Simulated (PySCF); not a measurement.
**C5H9FO: density, localisation and related maps**

Input

```
{"job": {"kind": "nmr", "xc": "PBE0", "basis": "pcSseg-1"}, "charge": 0, "multiplicity": 1}
C      0.133999     1.301883    -0.804966
C     -0.056964     0.039536     0.034842
C     -0.438050    -1.151615    -0.854585
C      1.216211    -0.281651     0.829282
C     -1.176549     0.273145     1.011666
O     -1.857839     1.221353     1.177678
F     -1.386358    -0.827527     1.799756
H      0.389191     2.147101    -0.170693
H      0.933272     1.150963    -1.525499
H     -0.780091     1.544529    -1.340954
H      0.367802    -1.350870    -1.556561
H     -1.343238    -0.935766    -1.418054
H     -0.606300    -2.042868    -0.254779
H      1.477085     0.546824     1.484287
H      1.078552    -1.174258     1.434799
H      2.041680    -0.451834     0.142370
```

Command:

```sh
OMP_NUM_THREADS=1 python probes_run.py task.json out
```

Geometry: GFN2-xTB.

Theory: PBE0/pcSseg-1, SCF density, gas phase, non-relativistic (PySCF).

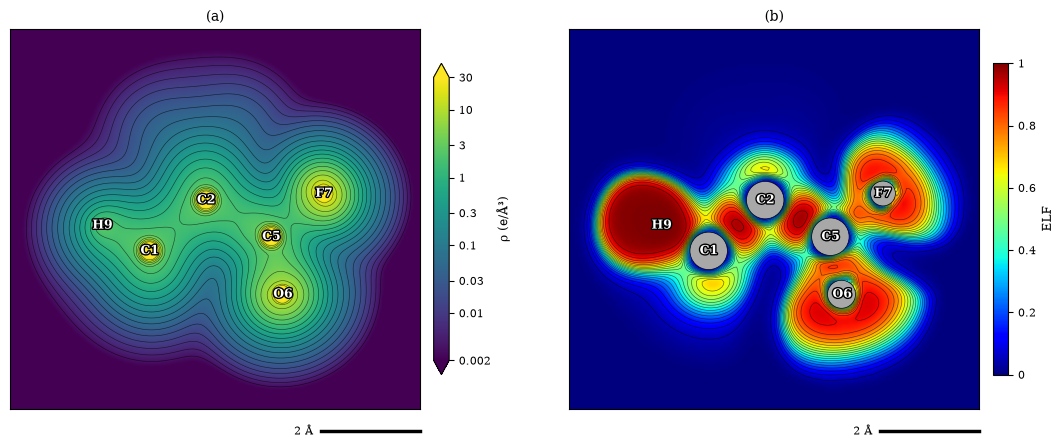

Figure 1. (a) total electron density; (b) electron localisation function on the plane of atoms C2, C1 and H9. Grey discs cover the atomic cores in the ELF map.

Read the bonding off the picture.

The plane passes through C, O, F and H nuclei. C–O (1.18 Å): the density is about 3.5 e/Å³ at the midpoint; the ELF peaks at about 0.85 between the atoms (a multiple bond). C–F (1.37 Å): the density is about 2.2 e/Å³ at the midpoint, with its minimum of 1.7 e/Å³ about 0.5 Å from C; the ELF peaks at about 0.80 between the atoms: a polar covalent bond. C–C (1.50 Å): ρ is about 1.8 e/Å³ halfway; the ELF peaks at about 0.95 between the atoms, as expected for localised, covalent bonding. C–H (1.09 Å): ρ at the midpoint is about 2 e/Å³; the ELF climbs to about 1 towards the hydrogen, as it does in any bond to H (a covalent bond by its length). The ELF also peaks beside O6 and F7, away from the bonds: lone-pair regions.

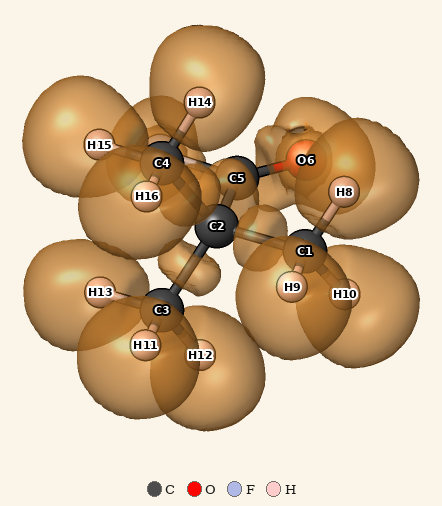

Figure 2. Isosurface of the ELF at 0.75 (orange), seen at a tilt. Only the valence region is drawn (cores and ρ < 0.01 e/Å³ removed).

Where are the electrons localised?

The surface consists of four regions between bonded C–C atoms (shared pairs), nine regions around hydrogen nuclei, one region on F in which the atom's valence shell and bonds are merged and one region on O in which the atom's valence shell and bonds are merged.

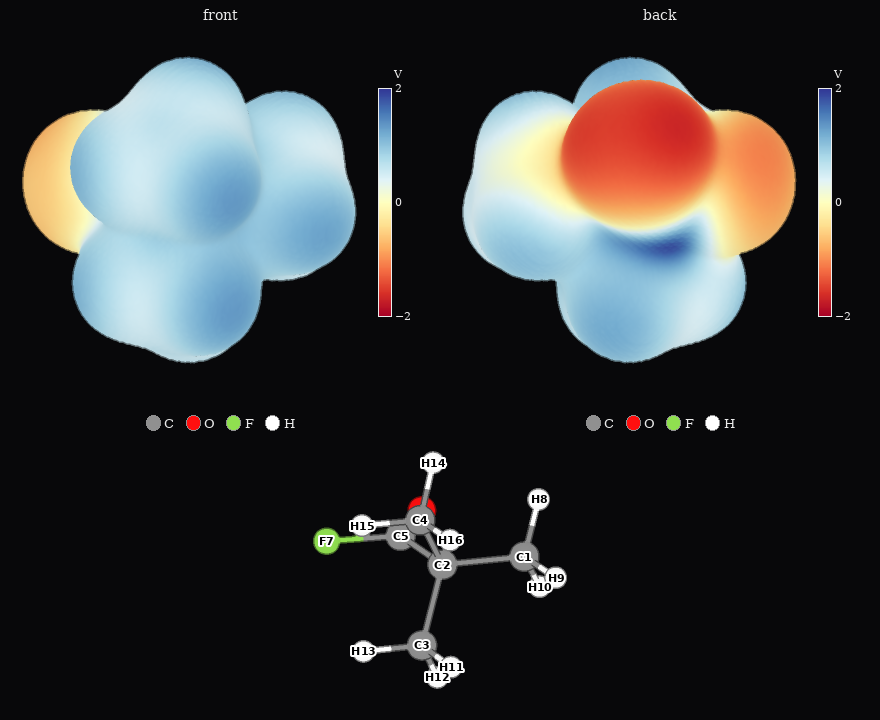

Figure 3. The electrostatic potential painted on the density surface at 0.004 e/bohr³, seen from the front and from behind; the colour scale runs from red (negative) to blue (positive). The bare structure is drawn below in the same view.

Which sites attract a positive test charge, and which a negative one?

A positive charge is drawn to the negative regions and a negative charge to the positive ones. The most negative region (about −1.6 V) lies over O6, the most positive (about +1.8 V) over the π face of C5. O6 is a likely acceptor of a hydrogen bond.

Run time: the PBE0/pcSseg-1 NMR shielding run behind this (16 atoms in its input) needed 23 s (wall time) on one thread (processor not recorded).
